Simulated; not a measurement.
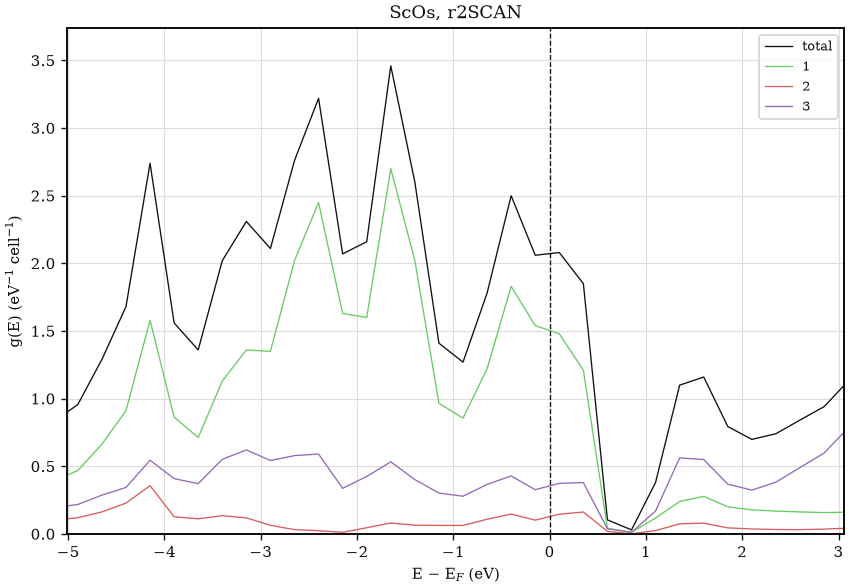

Density of states. Energies are counted from the Fermi level. The partial curves are projected on Löwdin-orthogonalised atomic shells.

Structure: ScOs, space group Fm-3m (No. 225), 2 atoms in the cell, a structure borrowed from another compound; a = 3.41 Å, b = 3.41 Å, c = 3.41 Å, α = 60.00°, β = 60.00°, γ = 60.00°.

Level of theory: DFT with r2SCAN, PAW plane waves, no spin polarisation, 12×12×12 k mesh, Gaussian smearing of 0.28 eV.

### The numbered curves are projections. Which is which? The candidates: Os 5d, Os 6s, Sc 3d.

1 is Os 5d; 2 is Os 6s; 3 is Sc 3d.

### What is the density of states at the Fermi level?

It is a metal. The density of states at the Fermi level is about 2.1 per eV and cell (mean within 0.25 eV), or 1 per atom.

The structure was built from a prototype or by substitution, so it need not be a known phase. The cell is at 68 GPa in this functional. Spin-orbit coupling is left out, which matters for Os.

Timing: the run behind this (2 atoms in its input) needed 16 s (wall time) on one thread (processor not recorded). The program was a development build.
